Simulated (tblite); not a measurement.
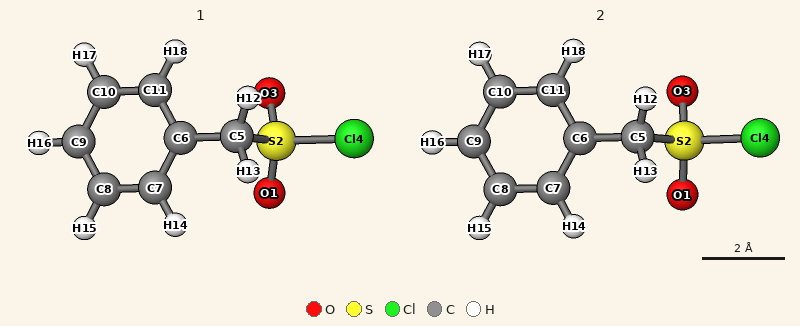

Two geometries of C7H7ClO2S, drawn at one scale. One is the start of a relaxation, the other its converged end. A ball-and-stick model, seen face on.

These are results of tblite 0.8.0, GFN2-xTB geometry optimisation, gas phase, not measurements. 

**Which of the two is the end point?**

Structure 1 is the relaxed one. The largest moves after the best rigid fit, 0.33 Å, are those of O1 and O3. By element the largest moves are O 0.33 Å, H 0.24 Å, Cl 0.23 Å, S 0.20 Å, C 0.14 Å. Among the contacts that change: C5–C6 1.511 → 1.484 Å, O1–S2 1.450 → 1.425 Å, S2–Cl4 2.057 → 2.043 Å, S2–C5 1.799 → 1.812 Å. Bond angles that change, for instance: S2–C5–C6 108.8° → 100.9°, O1–S2–O3 123.2° → 119.2°, H12–C5–H13 108.8° → 112.5°. Over 50 geometry steps the energy falls by 0.165 eV.
